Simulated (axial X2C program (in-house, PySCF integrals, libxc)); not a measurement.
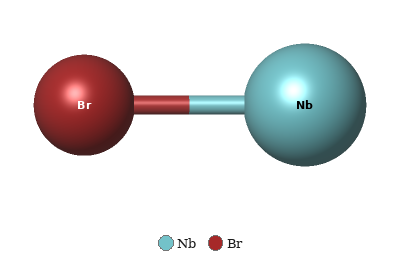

Figure 1. The molecule at the reference distance of 2.323 Å.

## NbBr⁺: relativistic diatomic calculation

- system: NbBr⁺, single determinant with M_S = 3/2 and |Λ| = 0.
- method: PBE0, spin-free X2C-1e, Nb dyall-cv3z, Br dyall-cv3z (cores contracted) (axial X2C program (in-house, PySCF integrals, libxc))

### The input
```
{"zs": [41, 35], "q": 1, "bas": ["dyall-cv3z", "dyall-cv3z"], "levels": ["PBE0", "HF", "BLYP"], "cc": true, "r0": 2.61, "thr": -1.0, "nmax": 90, "npts": 10, "nst": 2, "ntry": 6}
```

The line is the task of a batch: nuclear charges, charge, bases, the levels to run, a first guess of the distance and further settings. This report covers PBE0 without spin-orbit coupling. The log is that of the reference distance 2.323 Å, started from orbitals converged before.

Hardware: 1 thread of Intel Xeon (Granite Rapids), 360 GiB of memory available, shared host.

The run was one of a batch that the task file lists, launched with:
```bash
python <driver script> task.json out
```

### The program's output
```
spin-free X2C-1e  PBE0
basis functions 256  fitting functions 1278  grid points 5799
iter        total energy     max residual
   1      -6424.969339251     9.77e-06
   2      -6424.969339256     9.22e-06
   3      -6424.969339257     4.22e-06
converged
one-electron -9529.23500653  Coulomb 2989.49723113  exact exchange -52.18774439  xc functional -159.93546719  nuclear repulsion 326.89164773
```

### The points of the curve

```csv
R (Å),E (hartree),"dipole (D; origin at the first atom, positive when the second is positive)",highest filled (eV),lowest empty (eV)
2.184,−6424.962013,−0.39,−11.80,−8.80
2.253,−6424.967784,−0.66,−11.89,−8.93
2.323,−6424.969339,−0.93,−11.99,−9.05
2.404,−6424.967235,−1.24,−12.10,−9.17
2.486,−6424.962124,−1.54,−12.21,−9.30
```

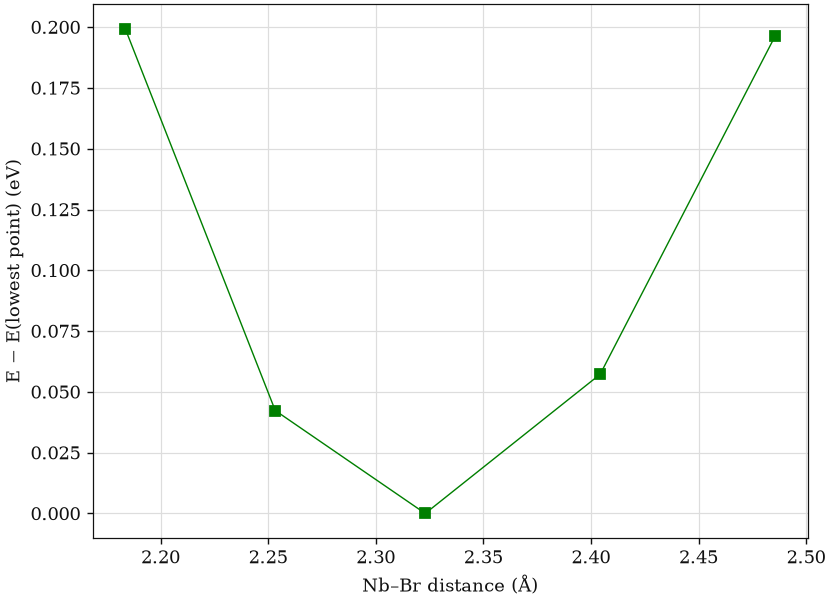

Figure 2. Energy at 5 bond lengths, for one set of occupations held fixed; the line joins the points. A polynomial of degree 3 through 5 points gives rₑ = 2.319 Å, ωₑ = 337.1 cm⁻¹ and Bₑ = 0.07345 cm⁻¹. The minimum lies 3.68 eV below Nb⁺ + Br, each computed as one determinant at the same level.

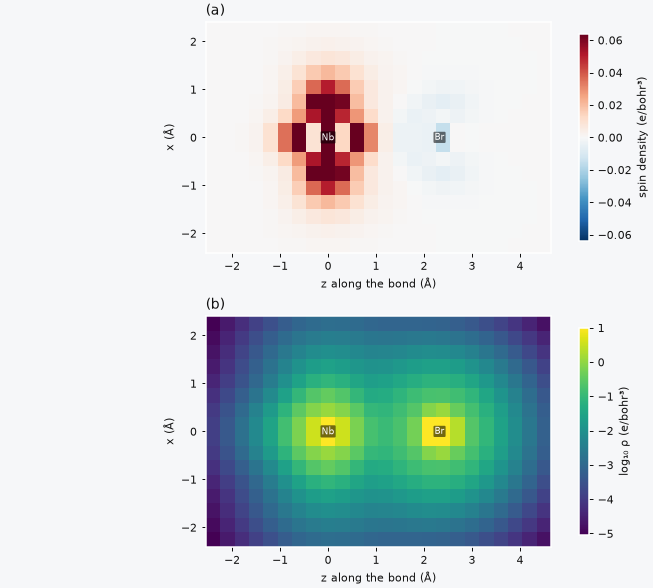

Figure 3. (a) spin density; (b) electron density on a logarithmic scale, in a plane that holds the axis, at 2.32 Å, on points 0.3 Å apart (one half computed, the other mirrored); the structure near the nuclei is finer than these points.

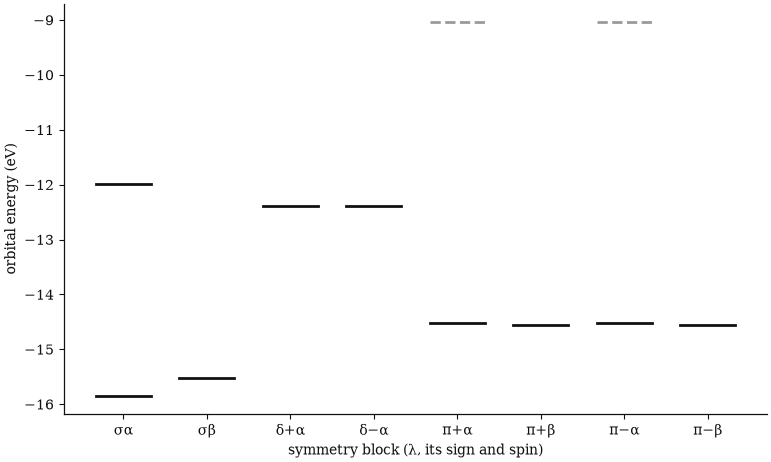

Figure 4. Orbital energies near the frontier at 2.32 Å, filled (solid) and empty (dashed); a label such as π−α means λ = −1 and α spin. The highest filled orbital (σα; 50 % Nb d, 36 % Nb s) lies at −11.99 eV, the lowest empty one (π−α; 78 % Nb d, 13 % Br p) at −9.05 eV.

### Summary

- outcome: converged
- bond length rₑ: 2.319 Å
- ωₑ: 337.1 cm⁻¹
- energy at the minimum: −6424.96934 hartree
- depth below the fragments: 3.68 eV
- largest ⟨S²⟩ along the curve: 3.79
- wall time: 5.9 s

### Remarks

Caveats: 5 of the 10 points asked for were kept.
